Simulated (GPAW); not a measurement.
# C chain with a Zn atom on top of one atom: one junction, four ways to compute it

The conductance of a C chain with a Zn atom on top of one atom at zero bias, for electrons of each energy, on one geometry (GPAW), by PBE and DZP basis; PBE and SZP basis; PBE and SZ basis; LDA and DZP basis. SZ, SZP and DZP are atomic-orbital bases of growing size. The atoms stand where they were built, without relaxation. Both spins are treated alike.

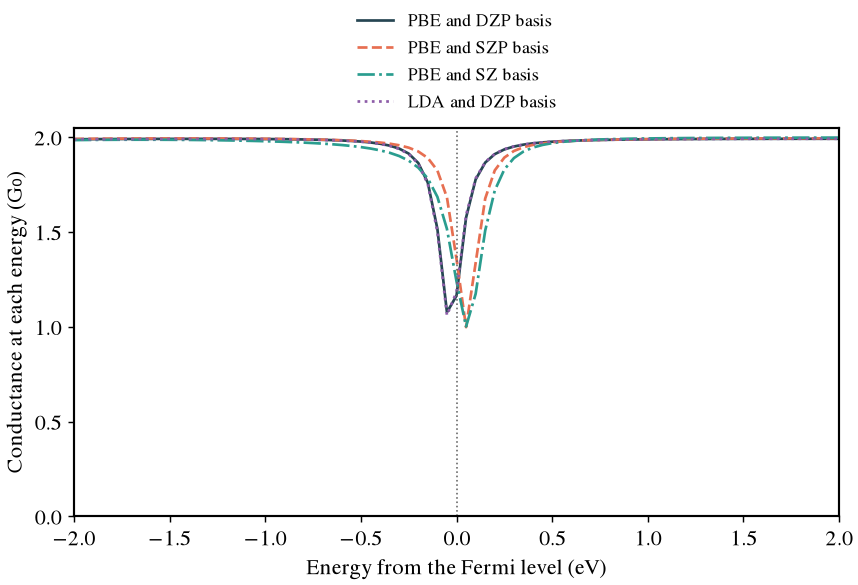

| run | conductance at the Fermi level (G₀ = 2e²/h) |
| --- | --- |
| PBE and DZP basis | 1.16 |
| PBE and SZP basis | 1.36 |
| PBE and SZ basis | 1.24 |
| LDA and DZP basis | 1.18 |

At the Fermi level the conductances lie within 17 % of each other. The largest difference from the first one anywhere in the window is 0.61 G₀. Peaks and dips narrower than the step between energies can be missed or misdrawn.

Wall times in the study that this comes from, which may hold more runs than are used here (GPAW, transmission, ZnC13, 14 atoms, k-mesh 1×1×5, transverse mesh 1×1), all on 1 thread of Arm Neoverse V1, shared host:

| level | basis | wall time |
| --- | --- | --- |
| PBE, LCAO | dzp | 27 s |
| PBE, LCAO | szp(dzp) | 25 s |
| PBE, LCAO | sz(dzp) | 19 s |
| LDA, LCAO | dzp | 25 s |
